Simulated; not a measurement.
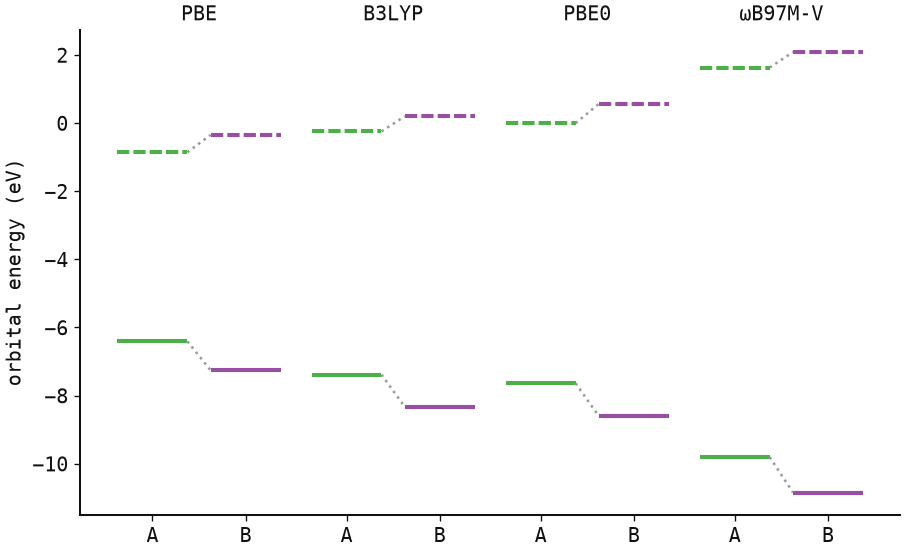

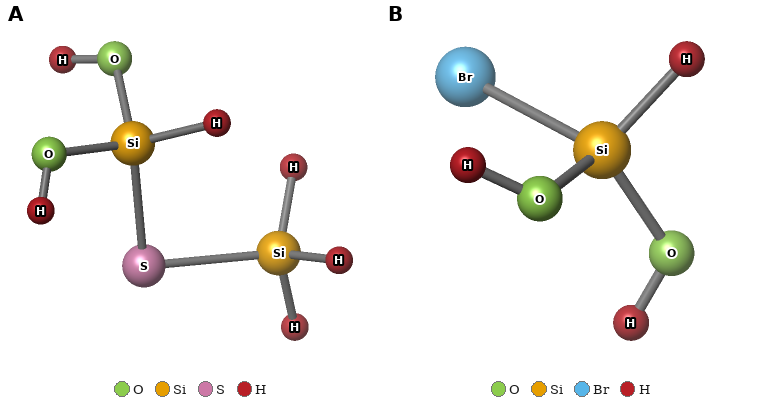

One change: A, Si₂H₆SO₂ (SMILES O[SiH](O)S[SiH3]), becomes B, SiH₃O₂Br (SMILES O[SiH](O)Br). SiH₃S (bound through S) on Si is replaced by Br. HOMO (solid) and LUMO (dashed) computed in def2-TZVPP at PBE0-D4/def2-TZVP geometries, both minima by their frequencies, gas phase. Empty levels above zero depend strongly on the basis.

Q: What does the change do to HOMO and LUMO?

A: PBE: the HOMO falls by 0.85 eV, the LUMO rises by 0.51 eV, and the separation goes from 5.55 to 6.92 eV. B3LYP: the HOMO falls by 0.95 eV, the LUMO rises by 0.44 eV, and the separation goes from 7.14 to 8.53 eV. PBE0: the HOMO falls by 0.97 eV, the LUMO rises by 0.57 eV, and the separation goes from 7.64 to 9.18 eV. ωB97M-V: the HOMO falls by 1.04 eV, the LUMO rises by 0.46 eV, and the separation goes from 11.44 to 12.94 eV.

Q: Do the functionals agree on the effect?

A: They agree on the direction for both levels; the HOMO shift lies between −1.04 and −0.85 eV and the LUMO shift between 0.44 and 0.57 eV, while the separations themselves differ by up to 6.0 eV between functionals.

Known limits of this run: one conformer of each flexible molecule.
